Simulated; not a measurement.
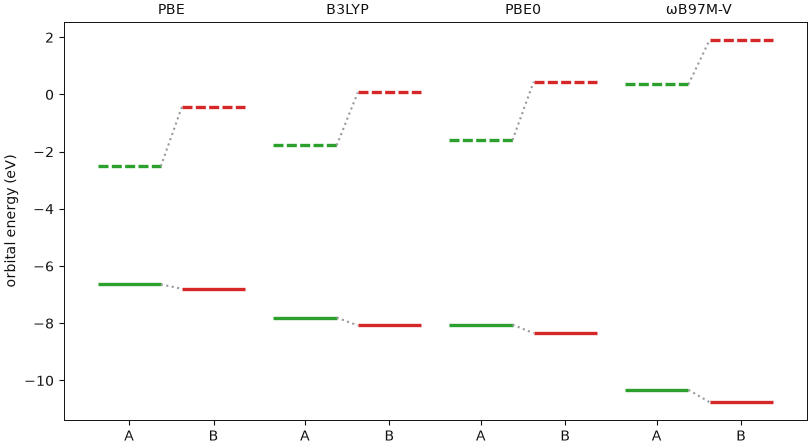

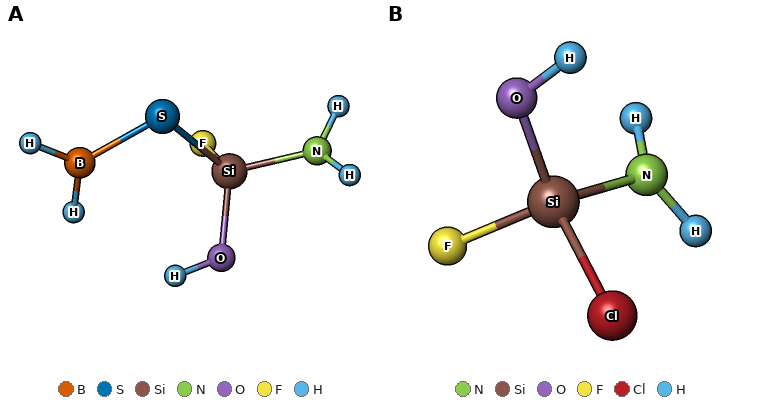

One change: A, BSiNH₅SOF (SMILES BS[Si@@](N)(O)F), becomes B, SiNH₃OClF (SMILES N[Si@@](O)(F)Cl). BH₂S (bound through S) on Si is replaced by Cl. HOMO (solid) and LUMO (dashed) computed in def2-TZVPP at PBE0-D4/def2-TZVP geometries, both minima by their frequencies, gas phase. Empty levels above zero depend strongly on the basis.

### What does the change do to HOMO and LUMO?

PBE: the HOMO falls by 0.16 eV, the LUMO rises by 2.08 eV, and the separation goes from 4.13 to 6.37 eV. B3LYP: the HOMO falls by 0.27 eV, the LUMO rises by 1.85 eV, and the separation goes from 6.03 to 8.15 eV. PBE0: the HOMO falls by 0.30 eV, the LUMO rises by 2.04 eV, and the separation goes from 6.46 to 8.80 eV. ωB97M-V: the HOMO falls by 0.43 eV, the LUMO rises by 1.55 eV, and the separation goes from 10.68 to 12.66 eV.

### Do the functionals agree on the effect?

They agree on the direction for both levels; the HOMO shift lies between −0.43 and −0.16 eV and the LUMO shift between 1.55 and 2.08 eV, while the separations themselves differ by up to 6.5 eV between functionals.

Known limits of this run: one conformer of each flexible molecule.
